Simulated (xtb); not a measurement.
**C₃H₈BFSi: energy and gradient calculation**

The run: energy and gradient calculation of C₃H₈BFSi, SMILES FB1CCC[SiH2]1. Method and program: GFN0-xTB (xtb 6.7.1 later snapshot).

The geometry was optimised with GFN2-xTB.

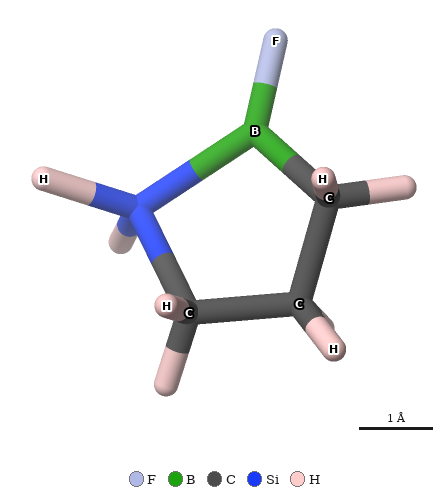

*The structure (stick view, seen at a tilt).*

Bond lengths as drawn: B–C 1.58 Å, B–F 1.32 Å, B–Si 1.97 Å, C–C 1.53 to 1.54 Å, C–H 1.09 to 1.10 Å, C–Si 1.92 Å and H–Si 1.47 Å.

Results in brief:

```csv
quantity,value
outcome,converged
electrons treated,34
total energy,−17.788702 hartree
dispersion energy,−0.004061 hartree
basis functions,46
largest force,1.591 eV/Å
HOMO,−10.29 eV
LUMO,−7.49 eV
dipole moment,1.13 D
hardware,"1 thread of Arm Neoverse N1, 98 GiB of memory available, shared host"
peak memory,0.079 GiB
```

Input file (struc.xyz):
```
14

F      0.08112000    -1.59172000     2.39620000
B     -0.02636000    -0.85133000     1.30663000
C      1.23650000    -0.55119000     0.39919000
C      0.90625000     0.61815000    -0.54310000
C     -0.52740000     0.48108000    -1.06536000
Si    -1.59584000    -0.01488000     0.44791000
H      1.42368000    -1.44648000    -0.20697000
H      2.16614000    -0.36473000     0.94207000
H      1.61982000     0.66700000    -1.36922000
H      0.99084000     1.55344000     0.01604000
H     -0.83890000     1.39893000    -1.56000000
H     -0.56072000    -0.30740000    -1.81932000
H     -2.14344000     1.20256000     1.06766000
H     -2.74469000    -0.82254000     0.01697000
```

Launch command:
```bash
xtb struc.xyz --gfn 0 --grad > struc.out 2> xtb.err
```

The program's output:
```
* xtb version 6.7.1
   ID    Z sym.   atoms
    1    9 F      1
    2    5 B      2
    3    6 C      3-5
    4   14 Si     6
    5    1 H      7-14

           -------------------------------------------------
          |                Calculation Setup                |
           -------------------------------------------------

          program call               : xtb struc.xyz --gfn 0 --grad
          coordinate file            : struc.xyz
          omp threads                :                     1

           -------------------------------------------------
          |                 G F N 0 - x T B                 |
           -------------------------------------------------

      * Hamiltonian:
        H0-scaling (s, p, d)           2.000000    2.486800    2.270000
        zeta-weighting                 1.000000
      * Dispersion:
        s8                             2.850000
        a1                             0.800000
        a2                             4.600000
        s9                             0.000000
      * Repulsion:
        kExp                           1.500000
        rExp                           1.000000
      * Coulomb:
        alpha                          0.000000
        third order                    atomic
        anisotropic                    false
      * Polar bond correction:
        rad-shift                      0.053700
        strength                      -0.012900
        en-exp                         3.484700
        en-scale                       0.509700

          ...................................................
          :                      SETUP                      :
          :.................................................:
          :  # basis functions                  46          :
          :  # atomic orbitals                  45          :
          :  # shells                           29          :
          :  # electrons                        34          :
          :  electronic temp.          300.0000000     K    :
          :  accuracy                    1.0000000          :
          :  -> integral cutoff          0.2500000E+02      :
          :  -> integral neglect         0.1000000E-07      :
          ...................................................
  Checking positiv definite overlap ...  done.

         #    Occupation            Energy/Eh            Energy/eV
      -------------------------------------------------------------
         1        2.0000           -0.8127330             -22.1156
       ...           ...                  ...                  ...
        11        2.0000           -0.4782368             -13.0135
        12        2.0000           -0.4725869             -12.8597
        13        2.0000           -0.4569809             -12.4351
        14        2.0000           -0.4485184             -12.2048
        15        2.0000           -0.4405493             -11.9880
        16        2.0000           -0.4355183             -11.8511
        17        2.0000           -0.3782206             -10.2919 (HOMO)
        18                         -0.2752892              -7.4910 (LUMO)
        19                         -0.2260791              -6.1519
        20                         -0.1944491              -5.2912
        21                         -0.1815576              -4.9404
        22                         -0.1440132              -3.9188
       ...                                ...                  ...
        45                          0.9892533              26.9190
      -------------------------------------------------------------
                  HL-Gap            0.1029313 Eh            2.8009 eV
             Fermi-level            0.0000000 Eh            0.0000 eV

 EHT (total)                   0 d,  0 h,  0 min,  0.004 sec
 EHT setup                      ...        0 min,  0.000 sec (  1.698%)
 Coordination number            ...        0 min,  0.000 sec (  2.225%)
 EEQ model density              ...        0 min,  0.000 sec (  1.596%)
 D4 Dispersion                  ...        0 min,  0.000 sec (  3.726%)
 Integral evaluation            ...        0 min,  0.001 sec ( 27.799%)
 Cholesky factorization         ...        0 min,  0.000 sec (  1.504%)
 Zeroth order Hamiltonian       ...        0 min,  0.001 sec ( 13.978%)
 Gradient calculation           ...        0 min,  0.002 sec ( 44.770%)

         :::::::::::::::::::::::::::::::::::::::::::::::::::::
         ::                     SUMMARY                     ::
         :::::::::::::::::::::::::::::::::::::::::::::::::::::
         :: total energy             -17.788702267407 Eh    ::
         :: gradient norm              0.042636426970 Eh/a0 ::
         :: HOMO-LUMO gap              2.800903679945 eV    ::
         ::.................................................::
         :: H0 energy                -17.912527154212 Eh    ::
         :: repulsion energy           0.220449364927 Eh    ::
         :: electrostat energy        -0.070424059435 Eh    ::
         :: -> Gsolv                   0.000000000000 Eh    ::
         ::    -> Gsasa                0.000000000000 Eh    ::
         ::    -> Gshift               0.000000000000 Eh    ::
         :: dispersion energy         -0.004060738033 Eh    ::
         :: short-range corr.         -0.022139680654 Eh    ::
         :: add. restraining           0.000000000000 Eh    ::
         :: total charge              -0.000000000000 e     ::
         :::::::::::::::::::::::::::::::::::::::::::::::::::::

           -------------------------------------------------
          |                Property Printout                |
           -------------------------------------------------

    * Orbital Energies and Occupations

         #    Occupation            Energy/Eh            Energy/eV
      -------------------------------------------------------------
         1        2.0000           -0.8127330             -22.1156
       ...           ...                  ...                  ...
         5        2.0000           -0.5866025             -15.9623
         6        2.0000           -0.5536099             -15.0645
         7        2.0000           -0.5387025             -14.6588
         8        2.0000           -0.5255946             -14.3022
         9        2.0000           -0.4898229             -13.3288
        10        2.0000           -0.4885793             -13.2949
        11        2.0000           -0.4782368             -13.0135
        12        2.0000           -0.4725869             -12.8597
        13        2.0000           -0.4569809             -12.4351
        14        2.0000           -0.4485184             -12.2048
        15        2.0000           -0.4405493             -11.9880
        16        2.0000           -0.4355183             -11.8511
        17        2.0000           -0.3782206             -10.2919 (HOMO)
        18                         -0.2752892              -7.4910 (LUMO)
        19                         -0.2260791              -6.1519
        20                         -0.1944491              -5.2912
        21                         -0.1815576              -4.9404
        22                         -0.1440132              -3.9188
        23                         -0.1404727              -3.8225
        24                         -0.1207379              -3.2854
        25                         -0.1153389              -3.1385
        26                         -0.0985740              -2.6823
        27                         -0.0967546              -2.6328
        28                         -0.0792438              -2.1563
       ...                                ...                  ...
        45                          0.9892533              26.9190
      -------------------------------------------------------------
                  HL-Gap            0.1029313 Eh            2.8009 eV
             Fermi-level            0.0000000 Eh            0.0000 eV

     #   Z          covCN         q      C6AA      α(0)
     1   9          0.722    -0.225    11.557     3.917
     2   5          2.558    -0.018    38.249    10.261
     3   6          3.735    -0.146    26.174     7.388
     4   6          3.841    -0.104    25.145     7.221
     5   6          3.699    -0.420    33.456     8.368
     6  14          3.693     0.498   137.470    21.675
     7   1          0.924     0.092     1.864     2.135
     8   1          0.924     0.093     1.849     2.126
     9   1          0.924     0.078     2.004     2.214
    10   1          0.924     0.081     1.965     2.192
    11   1          0.925     0.130     1.537     1.939
    12   1          0.924     0.133     1.515     1.925
    13   1          0.916    -0.094     5.349     3.617
    14   1          0.917    -0.097     5.445     3.650

 Mol. C6AA /au·bohr⁶  :       2450.415938
 Mol. C8AA /au·bohr⁸  :      78180.903551
 Mol. α(0) /au        :         78.629391

Wiberg/Mayer (AO) data.
largest (>0.10) Wiberg bond orders for each atom

 ---------------------------------------------------------------------------
     #   Z sym  total        # sym  WBO       # sym  WBO       # sym  WBO
 ---------------------------------------------------------------------------
     1   9      1.042 --     2      0.990
     2   5      2.906 --     1      0.990     6      0.923     3      0.907
     3   6      3.903 --     4      1.014     8      0.970     7      0.960
                             2      0.907
     4   6      3.989 --     3      1.014     5      1.007     9      0.976
                            10      0.975
     5   6      3.897 --     4      1.007    11      0.956    12      0.954
                             6      0.936
     6  14      3.799 --     5      0.936     2      0.923    13      0.891
                            14      0.891
     7   1      0.985 --     3      0.960
     8   1      0.986 --     3      0.970
     9   1      0.986 --     4      0.976
    10   1      0.984 --     4      0.975
    11   1      0.985 --     5      0.956
    12   1      0.984 --     5      0.954
    13   1      0.924 --     6      0.891
    14   1      0.924 --     6      0.891
 ---------------------------------------------------------------------------

Topologies differ in total number of bonds
Writing topology from bond orders to xtbtopo.mol

 dipole moment from electron density (au)
     X       Y       Z
   0.4201  -0.1461   0.0384  total (Debye):    1.135

           -------------------------------------------------
          | TOTAL ENERGY              -17.788702267407 Eh   |
          | GRADIENT NORM               0.042636426970 Eh/α |
          | HOMO-LUMO GAP               2.800903679945 eV   |
           -------------------------------------------------

------------------------------------------------------------------------
------------------------------------------------------------------------
 total:
 *  cpu-time:     0 d,  0 h,  0 min,  0.017 sec
 * ratio c/w:     1.000 speedup
 SCF:
 *  cpu-time:     0 d,  0 h,  0 min,  0.005 sec
 * ratio c/w:     1.000 speedup
```

Standard error:
```
normal termination of xtb
```
